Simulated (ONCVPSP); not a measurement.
# Pseudopotential generation for P: ONCV, PBE

Task: generate the file, and judge it by its errors in other configurations, its logarithmic derivatives, its ghosts and its cutoff.

Method: ONCVPSP 4.0.1, PBE, scalar-relativistic.

### Step 1. Settings

Typed settings, in words:

```json
{"element": "phosphorus (P, Z = 15)", "type": "optimised norm-conserving Vanderbilt (ONCV)", "frozen core": "[Ne]", "valence charge": "5", "reference configuration": "3s2 3p1 (charge +2)", "partial waves": "3s: rc 1.30 bohr, ncon 3, nbas 6, qcut 6.4 1/bohr, 2 projectors, debl 0.4 Ha; 3p: rc 1.35 bohr, ncon 4, nbas 9, qcut 7.1 1/bohr, 2 projectors, debl 3.9 Ha; d scattering state at 0.41 Ha: rc 1.00 bohr, ncon 4, nbas 8, qcut 8.9 1/bohr, 2 projectors, debl 2.9 Ha", "local potential": "polynomial inside 1.00 bohr (lpopt 5, dvloc0 0 Ha)", "core correction": "not asked for"}
```

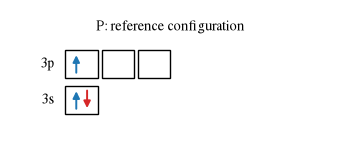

The outer shells as boxes. The arrows follow Hund's rule for the drawing; the calculation itself is spin-unpolarised.

### Step 2. Generating the potential

P.dat reads:

```
# ATOM AND REFERENCE CONFIGURATION
# atsym  z   nc   nv     iexc    psfile
  P 15.00    3    2        4      upf
#
#   n    l    f
    1    0    2.00
    2    0    2.00
    2    1    6.00
    3    0    2.00
    3    1    1.00
#
# PSEUDOPOTENTIAL AND OPTIMIZATION
# lmax
    2
#
#   l,   rc,      ep,       ncon, nbas, qcut
    0    1.30    0.00    3    6    6.40
    1    1.35    0.00    4    9    7.10
    2    1.00    0.41    4    8    8.90
#
# LOCAL POTENTIAL
# lloc, lpopt,  rc(5),   dvloc0
    4    5    1.00    0.00
#
# VANDERBILT-KLEINMAN-BYLANDER PROJECTORs
# l, nproj, debl
    0    2    0.40
    1    2    3.90
    2    2    2.90
#
# MODEL CORE CHARGE
# icmod, fcfact, rcfact
    0    0.00    0.00
#
# LOG DERIVATIVE ANALYSIS
# epsh1, epsh2, depsh
   -3.00    5.00    0.02
#
# OUTPUT GRID
# rlmax, drl
    6.00    0.01
#
# TEST CONFIGURATIONS
# ncnf
    4
# nvcnf
#   n    l    f
    2
    3    0    2.00
    3    1    3.00
#
    2
    3    0    2.00
    3    1    2.00
#
    2
    3    0    2.00
    3    1    0.00
#
    2
    3    0    1.00
    3    1    3.00
#
```

Launch:

```
$ oncvpsp.x < P.dat > P.out
```

Output in P.out (without the consistency checks and plot data):

```text
ONCVPSP  (Optimized Norm-Conservinng Vanderbilt PSeudopotential)
scalar-relativistic version 4.0.1

#   n    l    f        energy (Ha)
    1    0    2.00    -7.7481501E+01
    2    0    2.00    -7.2589583E+00
    2    1    6.00    -5.4421928E+00
    3    0    2.00    -1.2478734E+00
    3    1    1.00    -8.9209700E-01

Reference configufation results
  iterations    25
  all-electron total energy (Ha)   -3.40840950D+02

Begin loop to  construct optimized pseudo wave functions
and semi-local pseudopoentials for all angular momenta

WARNING wellstate: negative energy specified for n= 4 l=  0
WARNING scattering state with energy  0.25000000
WARNING will be used for the first projector

   Wellstate for l =  0  n =  5
     eigenvalue =   0.2500
     asymptotic potential =   0.7500
     half-point radius =  5.5982

Calculating optimized projector #   1

 for l=   0

    Fraction of norm inside rc  0.243632
    Optimizing pswf for qcut=   6.41 a_B^-1,  ecut=  20.56 Ha
    Residual kinetic energy error=  7.82D-05 Ha

    Energy error per electron        Cutoff
         Ha          eV             Ha
         0.01000     0.27211        7.53
         0.00100     0.02721       10.60
         0.00010     0.00272       18.42
         0.00001     0.00027       77.99

Calculating optimized projector #   2

 for l=   0

    Fraction of norm inside rc  0.048016
    Optimizing pswf for qcut=   6.41 a_B^-1,  ecut=  20.56 Ha
    Residual kinetic energy error=  1.56D-04 Ha

    Energy error per electron        Cutoff
         Ha          eV             Ha
         0.01000     0.27211        9.06
         0.00100     0.02721       14.99
         0.00010     0.00272       22.52
         0.00001     0.00027       79.51

   Wellstate for l =  1  n =  5
     eigenvalue =   3.0079
     asymptotic potential =   3.5079
     half-point radius =  2.5289

Calculating optimized projector #   1

 for l=   1

    Fraction of norm inside rc  0.199102
    Optimizing pswf for qcut=   7.11 a_B^-1,  ecut=  25.31 Ha
    Residual kinetic energy error=  1.43D-04 Ha

    Energy error per electron        Cutoff
         Ha          eV             Ha
         0.01000     0.27211        3.47
         0.00100     0.02721        7.71
         0.00010     0.00272       36.52
         0.00001     0.00027      143.34

Calculating optimized projector #   2

 for l=   1

    Fraction of norm inside rc  0.066148
    Optimizing pswf for qcut=   7.11 a_B^-1,  ecut=  25.31 Ha
    Residual kinetic energy error=  8.26D-03 Ha

    Energy error per electron        Cutoff
         Ha          eV             Ha
         0.01000     0.27211       23.37
         0.00100     0.02721      159.79
         0.00010     0.00272      194.67
         0.00001     0.00027      249.20

   Wellstate for l =  2  n =  4
     eigenvalue =   0.4100
     asymptotic potential =   0.9100
     half-point radius =  3.5416

   Wellstate for l =  2  n =  5
     eigenvalue =   3.3100
     asymptotic potential =   3.8100
     half-point radius =  2.4728

Calculating optimized projector #   1

 for l=   2

    Fraction of norm inside rc  0.052349
    Optimizing pswf for qcut=   8.89 a_B^-1,  ecut=  39.47 Ha
    Residual kinetic energy error=  4.88D-04 Ha

    Energy error per electron        Cutoff
         Ha          eV             Ha
         0.01000     0.27211       21.87
         0.00100     0.02721       35.31
         0.00010     0.00272      109.26
         0.00001     0.00027      224.02

Calculating optimized projector #   2

 for l=   2

    Fraction of norm inside rc  0.067671
    Optimizing pswf for qcut=   8.89 a_B^-1,  ecut=  39.47 Ha
    Residual kinetic energy error=  2.49D-03 Ha

    Energy error per electron        Cutoff
         Ha          eV             Ha
         0.01000     0.27211       31.40
         0.00100     0.02721       44.33
         0.00010     0.00272       86.25
         0.00001     0.00027      208.73

Construct Vanderbilt / Kleinmman-Bylander projectors

B matrix Hermiticity error, ll=   0
   1   2   -5.2919E-05

  Orthonormal projector coefficients -8.0626E+00  3.8687E+00

B matrix Hermiticity error, ll=   1
   1   2   -1.6472E-04

  Orthonormal projector coefficients  1.2050E+01  2.0686E+00

B matrix Hermiticity error, ll=   2
   1   2    6.2893E-05

  Orthonormal projector coefficients -1.1548E+01 -3.4848E+00

Pseudoatom total energy   -5.343983

Diagnostic tests using Vanderbilt-Kleinman-Bylander pseudopotentials
  1 or more projectors used as specified by nproj input data

   l    rcore       rmatch      e in        delta e   norm test  slope test

   0   1.3064977   1.3461658  -1.2478734  -0.0000382   1.0000387   1.0002408
run_diag: lschvkbbe ERROR   2   1   0  60  2.49999997E-01  1.74999997E-01
   0   1.3064977   1.3461658   0.2500000  -0.0750000   0.0821409   0.0897781

   1   1.3542428   1.3953606  -0.8920970   0.0000058   1.0000348   1.0000252
   1   1.3542428   1.3953606   3.0079030   0.0000044   1.0002754   1.0002754

   2   1.0041475   1.0346356   0.4100000   0.0000638   1.0001315   1.0001315
   2   1.0041475   1.0346356   3.3100000   0.0000634   1.0002546   1.0002546

 Testing for bound ghosts
   n   l    E NL Schr. Eq   E Basis Diag.   E Cutoff

       0                       -5.959474     72.72  WARNING - GHOST(-)
   1   0       -1.247912       -1.233177     72.72

   2   1       -0.892091       -0.864932    214.06

   3   2       -0.441291       -0.120843    339.58

 Testing for highly-localized positive-energy ghosts
       l    <radius>/rc     E Basis Diag.   E Cutoff

Test configuration 0

   n   l     f        eae           eps        diff
   1   0  2.0000  -77.48150135
   2   0  2.0000   -7.25895834
   2   1  6.0000   -5.44219278
   3   0  2.0000   -1.24787342   -1.24791167   -3.82D-05
   3   1  1.0000   -0.89209700   -0.89209116    5.83D-06

    Total energies and differences
      AE_ref= -3.40840950D+02  AE_tst= -3.40840950D+02  dif=  0.00D+00
      PS_ref= -5.34398319D+00  PS_tst= -5.34398319D+00  dif= -1.15D-14
      PSP excitation error=  1.15D-14

Test configuration 1

   n   l     f        eae           eps        diff
   1   0  2.0000  -76.59189075
   2   0  2.0000   -6.39406272
   2   1  6.0000   -4.57504848
   3   0  2.0000   -0.51336413   -0.51343813   -7.40D-05
   3   1  3.0000   -0.20237180   -0.20229551    7.63D-05

    Total energies and differences
      AE_ref= -3.40840950D+02  AE_tst= -3.41902143D+02  dif= -1.06D+00
      PS_ref= -5.34398319D+00  PS_tst= -6.40525234D+00  dif= -1.06D+00
      PSP excitation error=  7.60D-05

Test configuration 2

   n   l     f        eae           eps        diff
   1   0  2.0000  -76.99054902
   2   0  2.0000   -6.78485345
   2   1  6.0000   -4.96658816
   3   0  2.0000   -0.85579034   -0.85595431   -1.64D-04
   3   1  2.0000   -0.52239719   -0.52242758   -3.04D-05

    Total energies and differences
      AE_ref= -3.40840950D+02  AE_tst= -3.41544589D+02  dif= -7.04D-01
      PS_ref= -5.34398319D+00  PS_tst= -6.04770294D+00  dif= -7.04D-01
      PSP excitation error=  8.03D-05

Test configuration 3

   n   l     f        eae           eps        diff
   1   0  2.0000  -78.05541584
   2   0  2.0000   -7.80532563
   2   1  6.0000   -5.99094681
   3   0  2.0000   -1.67625132   -1.67514375    1.11D-03

    Total energies and differences
      AE_ref= -3.40840950D+02  AE_tst= -3.39748055D+02  dif=  1.09D+00
      PS_ref= -5.34398319D+00  PS_tst= -4.25135430D+00  dif=  1.09D+00
      PSP excitation error=  2.65D-04

Test configuration 4

   n   l     f        eae           eps        diff
   1   0  2.0000  -77.04632613
   2   0  2.0000   -6.83943225
   2   1  6.0000   -5.02065518
   3   0  1.0000   -0.88118621   -0.88113184    5.44D-05
   3   1  3.0000   -0.54429044   -0.54423615    5.43D-05

    Total energies and differences
      AE_ref= -3.40840950D+02  AE_tst= -3.41209421D+02  dif= -3.68D-01
      PS_ref= -5.34398319D+00  PS_tst= -5.71245450D+00  dif= -3.68D-01
      PSP excitation error= -1.53D-07
```

Wall time 3.4 s (1 thread of Intel Xeon Platinum 8488C, shared host).

The projector energies used in the s channel were -1.248, 0.250 Ha; the program set a typed value aside.

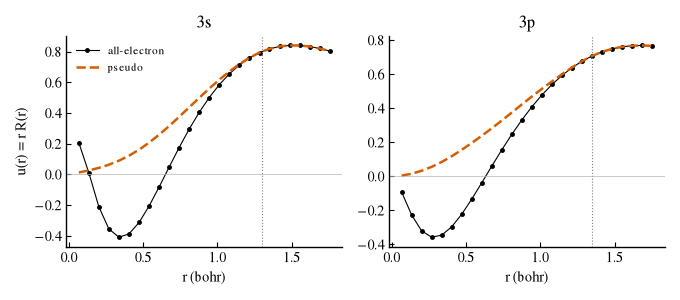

All-electron and pseudo partial waves (3s, 3p), with the matching radii dotted. The curves join 26 sampled radii.

### Step 3. The configuration tests of the same run

Energies count from the reference configuration 3s2 3p1; the error is all-electron less pseudo.

| valence configuration | charge | ΔE all-electron (eV) | error AE − PS (meV) |
| --- | --- | --- | --- |
| 3s2 3p3 | 0 | -28.877 | +2.1 |
| 3s2 3p2 | +1 | -19.147 | +2.2 |
| 3s2 3p0 | +3 | 29.739 | +7.2 |
| 3s1 3p3 | +1 | -10.027 | 0.0 |

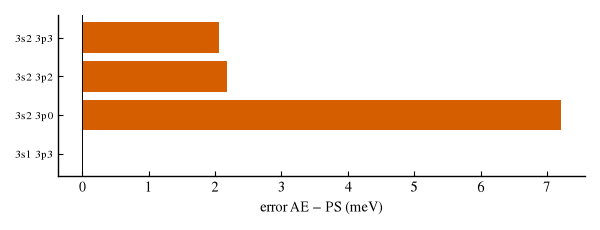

Error of the potential in each test configuration.

### Step 4. Logarithmic derivatives

Taken from the files of the generation run. The phase is arctan(r·R′/R) of the radial function R, unwrapped, with energies in Ha. A pole is an energy at which the radial function vanishes at the test radius. The pseudo phase is shifted by a multiple of π to meet the all-electron one at the reference energy. Levels narrower than the energy grid can be missing from the poles. The last column is the largest difference on the grid between −0.5 and +0.5 Ha.

| channel | radius (bohr) | reference (Ha) | poles AE | poles PS | window around the reference with phases within 0.05 rad (Ha) | largest difference near zero (rad) |
| --- | --- | --- | --- | --- | --- | --- |
| s | 1.32 | -1.25 | 4.03 | 4.06 | the whole range | 0.000 |
| p | 1.37 | -0.89 | 3.67 | 3.65 | the whole range | 0.003 |
| d | 1.02 | 0.41 | none | none | the whole range | 0.000 |

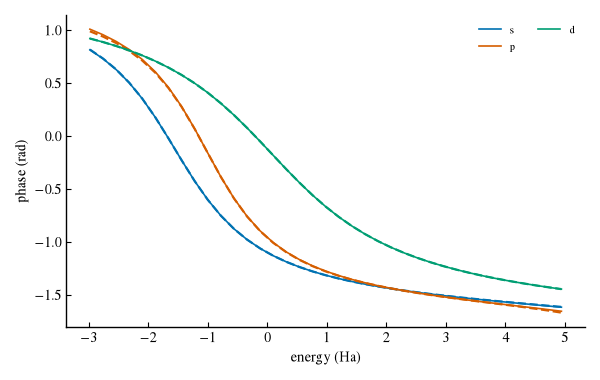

All-electron (solid) and pseudo (dashed) phases against energy.

### Step 5. Plane-wave cutoff and ghosts

Read off the output, the cutoffs (Ha) at which the residual kinetic energy of the hardest occupied pseudo-wave falls to 1 and 0.1 mHa per electron: 11 Ha and 37 Ha.

The program's own ghost test: GHOST(-) flagged for s at -162.2 eV; no localised positive-energy state flagged.

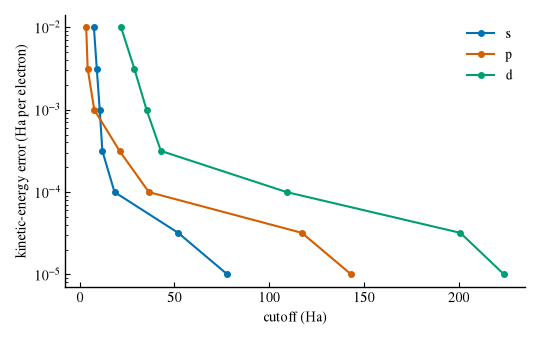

Convergence profile of the first projector's wave in each channel.

### Step 6. Results

```
                                                quantity                  value
  cutoffs for 1 and 0.1 mHa per electron, occupied waves        11 Ha and 37 Ha
                                            bound ghosts        s at -162.17 eV
                                          GHOST(+) flags     none at low energy
                            largest test error (AE − PS)  +7.2 meV, for 3s2 3p0
largest phase difference near zero energy, channels read              0.003 rad
                 projector energies reset by the program    s: -1.248, 0.250 Ha
```

In words: A bound ghost (s) makes it unfit for use: electrons can fall into a state that the atom doesn't have. By total energies transferability is good: the largest error is 7.2 meV on 29.7 eV, for 3s2 3p0. Atomic tests can pass in spite of a ghost, since they solve only for the levels asked. By its cutoff, 11 Ha for the looser tolerance, it is soft on the atom at that tolerance. The tighter tolerance needs 37 Ha, and converged work needs a cutoff nearer that. At the looser tolerance the 3s wave is the slowest; 3p needs 8 Ha. That counts occupied waves only; other projectors can need more. Near zero energy the phases of the channels with partial waves agree within 0.003 rad. All of this concerns the isolated atom, not yet a solid.
